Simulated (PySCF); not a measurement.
## Run report: CH₃BF₂O, excited-state calculation

System: CH₃BF₂O, SMILES OCB(F)F.
Method: TDDFT PBE0/def2-SVPD, vertical, gas phase, core orbitals frozen in the response (PySCF 2.14.0).

The geometry comes from this level: GFN2-xTB, MD frame at 425 fs, 200 K. It belongs to a series of runs on one base structure; here: MD frame at 425 fs, 200 K.

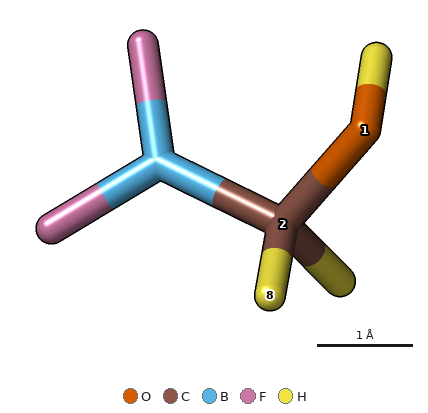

Fig. 1: The structure (stick view, seen at a tilt; atoms are numbered from 1 in the order of the input).

## Input
```
{"job": {"kind": "uv", "xc": "PBE0", "basis": "def2-SVPD", "nstates": 5, "ntriplets": 0}, "charge": 0, "multiplicity": 1}
O     -1.548800     0.470600    -0.350700
C     -0.638800    -0.598800    -0.713500
B      0.790400    -0.370000    -0.146000
F      1.888200    -0.893300    -0.709100
F      1.122400     0.375300     0.867500
H     -1.488300     0.670800     0.586000
H     -1.087600    -1.643000    -0.364000
H     -0.727600    -0.668900    -1.801000
```

The first line tells a small driver script what to run in PySCF; the rest is the geometry in Å.

Machine: 1 CPU thread, shared host.

Command:
```bash
OMP_NUM_THREADS=1 python <driver script> task.json out
```

## What the program printed
```
coarse grid: 7296 points
cycle   1  E = -339.0369744993  dE =  4.679e-01  |g| = 7.629e-01  |ddm| = 3.428e+00
cycle   2  E = -338.8995919016  dE =  1.374e-01  |g| = 1.173e+00  |ddm| = 1.462e+00
cycle   3  E = -339.1413823824  dE = -2.418e-01  |g| = 6.789e-02  |ddm| = 8.457e-01
cycle   4  E = -339.1420644509  dE = -6.821e-04  |g| = 3.797e-02  |ddm| = 7.790e-02
cycle   5  E = -339.1423175656  dE = -2.531e-04  |g| = 6.663e-03  |ddm| = 3.005e-02
cycle   6  E = -339.1423244391  dE = -6.874e-06  |g| = 2.334e-03  |ddm| = 7.083e-03
final grid: 72952 points
cycle   7  E = -339.1905455577  dE = -3.454e-05  |g| = 7.757e-03  |ddm| = 4.601e-02
cycle   8  E = -339.1905300084  dE =  1.555e-05  |g| = 1.206e-02  |ddm| = 1.337e-02
cycle   9  E = -339.1905566602  dE = -2.665e-05  |g| = 4.189e-04  |ddm| = 8.081e-03
cycle  10  E = -339.1905566883  dE = -2.809e-08  |g| = 1.994e-04  |ddm| = 5.025e-04
cycle  11  E = -339.1905566954  dE = -7.125e-09  |g| = 3.575e-05  |ddm| = 1.701e-04
cycle  12  E = -339.1905566956  dE = -1.840e-10  |g| = 1.617e-05  |ddm| = 4.161e-05
```

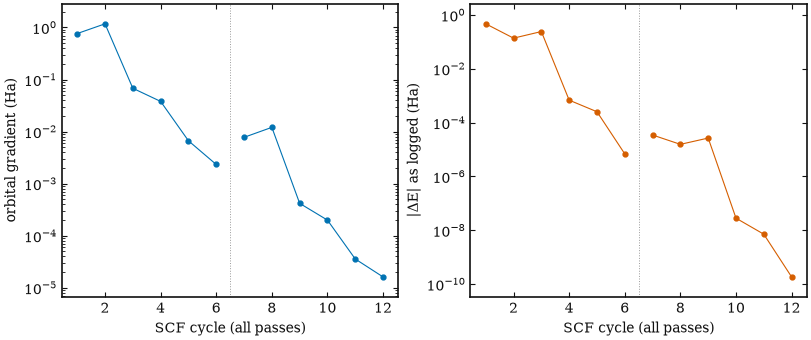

Fig. 2: Convergence of the self-consistent field: orbital gradient and size of the energy change against the SCF cycle. The dotted line marks the change from a coarse to the final integration grid. The first 6 cycles use a coarse grid, the final grid takes over at cycle 7, and the field converges after 12 cycles in all.

```
converged SCF energy = -339.1905566956

Static polarisability (au): isotropic 32.773, principal 28.728 34.051 35.542

Singlet excitations
state   eV       nm        f      main configurations
  1   6.6023    187.8   0.00778   H->L 0.96
  2   7.0277    176.4   0.00336   H->L+1 0.89
  3   7.8521    157.9   0.04046   H->L+2 0.89
  4   8.2393    150.5   0.03785   H-1->L 0.97
  5   8.7126    142.3   0.00754   H-1->L+1 0.57, H->L+3 0.35
```

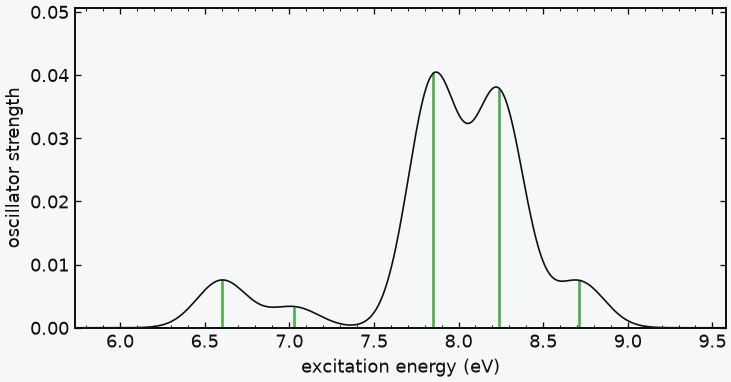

Fig. 3: Computed excitations as sticks (degenerate states added up, dark ones marked on the axis), with a Gaussian envelope of 0.35 eV full width at half maximum, scaled to the tallest. Of the 5 states the lowest lies at 6.60 eV (f = 0.008); the strongest line is at 7.85 eV, or 158 nm (f = 0.040).

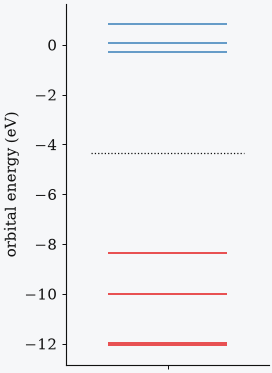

Fig. 4: Orbital energies near the frontier; the dotted line parts filled from empty levels, and levels within 0.02 eV of each other stand side by side. Highest filled −8.36 eV, lowest empty −0.30 eV, 8.06 eV apart.

## Summary

| quantity | value |
| --- | --- |
| outcome | converged |
| total energy | −339.190557 hartree |
| HOMO | −8.36 eV |
| LUMO | −0.30 eV |
| dipole moment | 1.37 D |
| mean polarisability | 32.77 a.u. |
| lowest excitation | 6.60 eV |
| wall time | 18 s |
| peak memory | 0.56 GiB |

Hardware: one thread of Intel Xeon at 2.5 GHz. The machine was shared with other jobs.
